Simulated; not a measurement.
C2H4Si

```
atom    x (Å)    y (Å)    z (Å)
   C  -1.2759   0.3529  -0.6832
  Si  -0.2566  -0.7543  -0.0642
   C   1.4085  -0.7177   0.7912
   H  -2.1974   0.6079  -1.1797
   H   1.7357  -1.7260   1.0418
   H   2.1385  -0.2558   0.1254
   H   1.3245  -0.1276   1.7046
```

Geometry: PBE0-D4/def2-TZVP.

Level of theory: RKS PBE0-D4/def2-TZVPP.

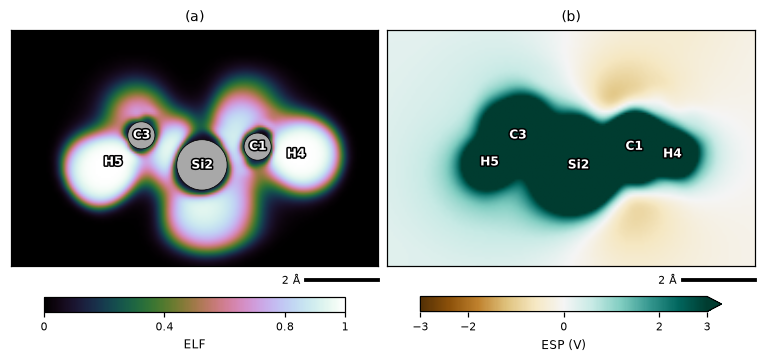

Figure 1. (a) electron localisation function; (b) molecular electrostatic potential on the plane of atoms C1, Si2 and C3. Grey discs cover the atomic cores in the ELF map.

> What do the fields say about this system?

Atoms in the plane: C, Si and H.
C–Si (1.63 Å): the ELF peaks at about 0.85 between the atoms; localised, covalent bonding.
C–H (1.08 Å): the ELF climbs to about 1 towards the hydrogen, as it does in any bond to H (an ordinary covalent bond to hydrogen).
C–Si (1.87 Å): the ELF peaks at about 0.95 between the atoms (a shared electron pair).
The ELF also peaks beside Si2, away from the bonds: lone-pair regions.
In this plane, outside the dense part of the molecule, the potential is most negative (−1.1 V) near C1.

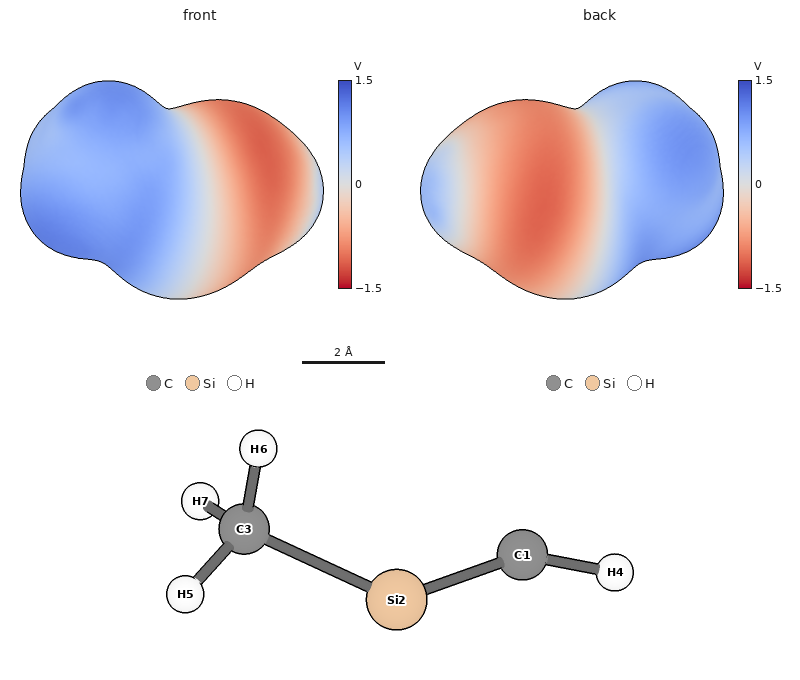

Figure 2. The electrostatic potential painted on the density surface at 0.001 e/bohr³, seen from the front and from behind; the colour scale runs from red (negative) to blue (positive). The bare structure is drawn below in the same view.

> Where is the surface potential most negative and most positive?

The most negative region (about −1.1 V) lies over C1 and Si2, the most positive (about +1.1 V) over H5.

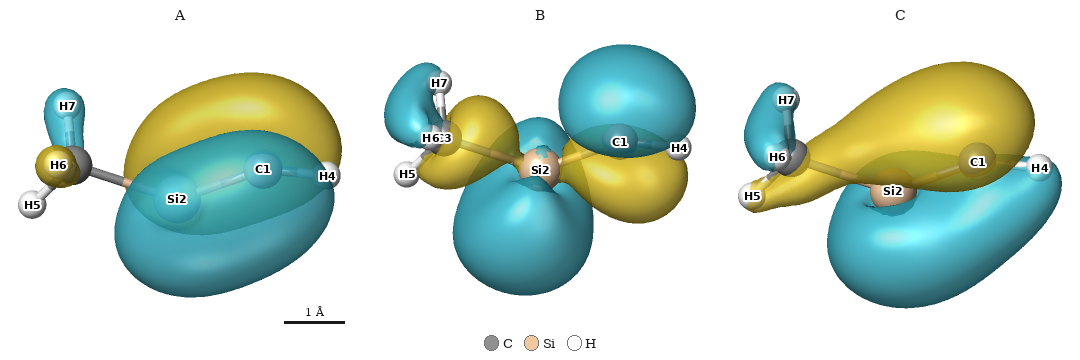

Figure 3. Three frontier orbitals at ±0.08 Å⁻³ᐟ² (yellow and cyan are the two phases), in no order.

> Which picture is the HOMO−1, the HOMO and the LUMO?

C is the HOMO−1 (−6.74 eV). By Hirshfeld shares it lies mainly on Si2 (about 50 %) and C1 (about 40 %); π-bonding across Si2–C1. A is the HOMO (−6.33 eV). It lies mainly on C1 (about 55 %) and Si2 (about 40 %); π-bonding across C1–Si2. B is the LUMO (−2.42 eV). Its weight (Hirshfeld) is mainly on Si2 (about 45 %), C1 (about 35 %) and C3 (about 10 %).

> What is the HOMO–LUMO gap?

3.91 eV between the orbital energies.

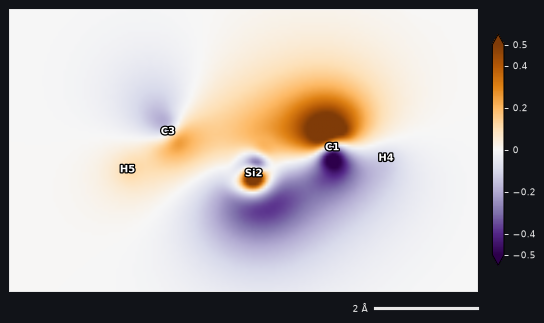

Figure 4. The HOMO−1 on the plane of atoms Si2, C1 and H4 (values in Å⁻³ᐟ²; the overall sign is arbitrary).

> Where does this orbital lie, and at what energy?

Its weight (Hirshfeld) is mainly on Si2 (about 50 %) and C1 (about 40 %); π-bonding across Si2–C1. Its energy is −6.74 eV.

Cost: the PBE0-D4/def2-TZVPP run behind this (7 atoms in its input) took 1.9 s on 2 threads of Arm Neoverse V1. Command: `dft run in.yaml --threads 2 --pin off --events-out ev --progress --plain --max-ram 4352MiB`. The host was shared, and the program was a development build.
